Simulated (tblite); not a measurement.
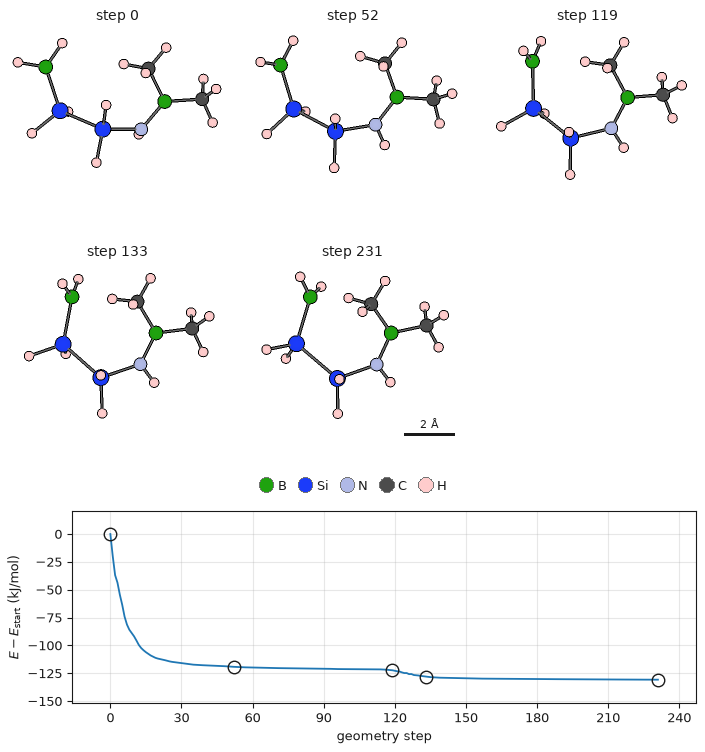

Frames of a relaxation of C₂H₁₃B₂NSi₂, marked on the history of the run. The picture is a ball-and-stick view, seen at a tilt.

Method: tblite 0.8.0, GFN2-xTB geometry optimisation, gas phase. 

**What happens along the run?**

The energy falls by 130.7 kJ/mol in 231 geometry steps. An H atom moves most after the best rigid fit: 2.08 Å. By element the largest moves are H 2.08 Å, B 1.30 Å, C 0.59 Å, Si 0.54 Å, N 0.28 Å. Some distances before and after: B–H 3.138 → 1.692 Å, B–N 1.495 → 1.394 Å, Si–Si 2.231 → 2.328 Å, C–H 1.120 → 1.088 Å. Bond angles that change, for instance: Si–N–B 115.4° → 129.8°, Si–Si–H 105.5° → 115.4°, B–Si–H 105.5° → 115.1°. Among other motions, groups turn about Si–Si by about 70°, B–Si by about 25°, B–C by about 25°. Cost: 1.6 s on 1 thread of Arm Neoverse V2, with other jobs on the host. From step 0 to 52: an H atom moves most (1.04 Å), energy −119.1 kJ/mol. From step 52 to 119: an H atom moves most (1.23 Å), energy −3.11 kJ/mol. From step 119 to 133: an H atom moves most (0.45 Å), energy −5.65 kJ/mol. From step 133 to 231: an H atom moves most (0.69 Å), energy −2.78 kJ/mol.

```json
{"step": "0", "E − E(0), kJ/mol": "0.00"}
{"step": "1", "E − E(0), kJ/mol": "-19.73"}
{"step": "2", "E − E(0), kJ/mol": "-36.86"}
{"step": "3", "E − E(0), kJ/mol": "-43.62"}
{"step": "4", "E − E(0), kJ/mol": "-54.43"}
{"step": "5", "E − E(0), kJ/mol": "-63.48"}
{"step": "6", "E − E(0), kJ/mol": "-74.14"}
{"step": "7", "E − E(0), kJ/mol": "-81.23"}
{"step": "8", "E − E(0), kJ/mol": "-85.83"}
{"step": "9", "E − E(0), kJ/mol": "-88.83"}
{"step": "10", "E − E(0), kJ/mol": "-91.79"}
{"step": "22", "E − E(0), kJ/mol": "-112.66"}
{"step": "33", "E − E(0), kJ/mol": "-116.69"}
{"step": "45", "E − E(0), kJ/mol": "-118.26"}
{"step": "57", "E − E(0), kJ/mol": "-119.62"}
{"step": "68", "E − E(0), kJ/mol": "-120.18"}
{"step": "80", "E − E(0), kJ/mol": "-120.47"}
{"step": "91", "E − E(0), kJ/mol": "-120.84"}
{"step": "103", "E − E(0), kJ/mol": "-121.25"}
{"step": "115", "E − E(0), kJ/mol": "-121.53"}
{"step": "126", "E − E(0), kJ/mol": "-125.69"}
{"step": "138", "E − E(0), kJ/mol": "-128.78"}
{"step": "150", "E − E(0), kJ/mol": "-129.50"}
{"step": "161", "E − E(0), kJ/mol": "-129.79"}
{"step": "173", "E − E(0), kJ/mol": "-130.04"}
{"step": "184", "E − E(0), kJ/mol": "-130.21"}
{"step": "196", "E − E(0), kJ/mol": "-130.31"}
{"step": "208", "E − E(0), kJ/mol": "-130.45"}
{"step": "219", "E − E(0), kJ/mol": "-130.59"}
{"step": "231", "E − E(0), kJ/mol": "-130.67"}
```
